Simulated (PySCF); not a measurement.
```yaml
atoms:
  - { symbol: Ac, position_ang: [0.0000, 0.0000, -0.1112] }
  - { symbol: C, position_ang: [0.0000, 0.0000, 2.1038] }
```

Theory: PBE0/ANO-RCC-VDZP, spin-free X2C-1e, Gaussian nucleus, at a bond length of 2.215 Å in PySCF 2.14.0.

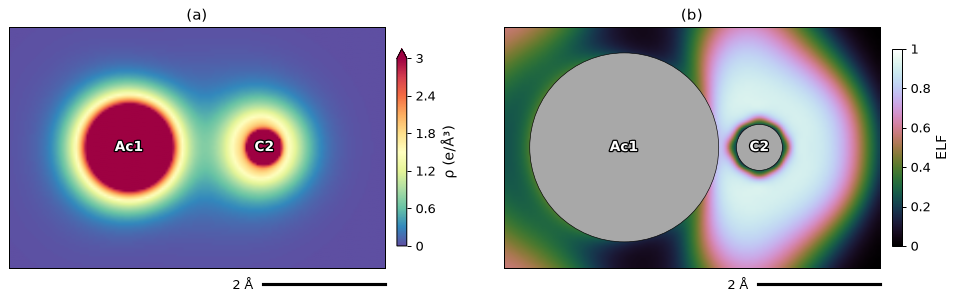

AcC (quartet). (a) total electron density; (b) electron localisation function on a plane that holds the molecular axis. Grey discs cover the atomic cores in the ELF map.

Read the bonding off the picture.

Answer.
- The plane passes through Ac and C nuclei.
- C–Ac (2.21 Å): ρ is about 0.82 e/Å³ halfway, with its minimum of 0.73 e/Å³ about 1.0 Å from C; the ELF peaks at about 0.80 in the valence shell of C, 0.6 Å from its nucleus, and is about 0.40 at the midpoint.
